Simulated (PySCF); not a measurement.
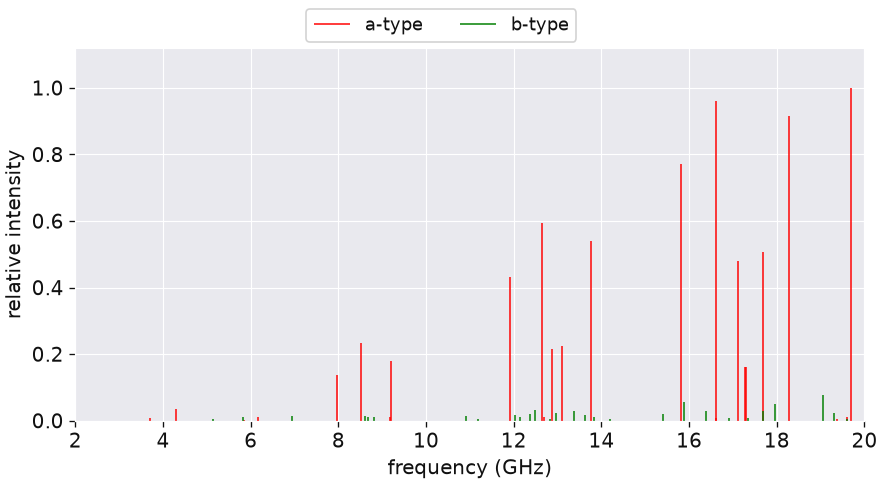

C₅H₆S, SMILES Cc1ccsc1. Simulated rotational absorption lines between 2 and 20 GHz at 2 K: rigid rotor with the equilibrium constants and dipole of one optimised conformer (PBE0-D3(BJ)/def2-SVP, PySCF 2.14.0), commonest isotopes; no centrifugal distortion, hyperfine structure, internal rotation or nuclear-spin weights; lines within 1 MHz of each other are summed. Lines of different type are drawn apart.

### What are the rotational constants, and what kind of rotor is it?

Rotational constants A, B, C = 6.974, 2.455, 1.837 GHz; Ray's κ = −0.76, an asymmetric top on the prolate side.

### Assign the strongest lines, as J(Ka,Kc).

```csv
GHz,upper,lower,type,relative intensity
19.69,"5(1,5)","4(1,4)",a,1.00
16.61,"4(0,4)","3(0,3)",a,0.96
18.28,"4(1,3)","3(1,2)",a,0.91
15.82,"4(1,4)","3(1,3)",a,0.77
```

Note: coarse grid, loose stop and no frequency check, small forces are noise and the end may be a saddle.

Time and hardware: the PBE0-D3(BJ)/def2-SVP geometry optimisation behind this (12 atoms in its input) needed 97 s of wall time on one thread of Arm Neoverse N1, with a peak memory of 0.5 GiB. The host was shared with other jobs, which can slow a run.
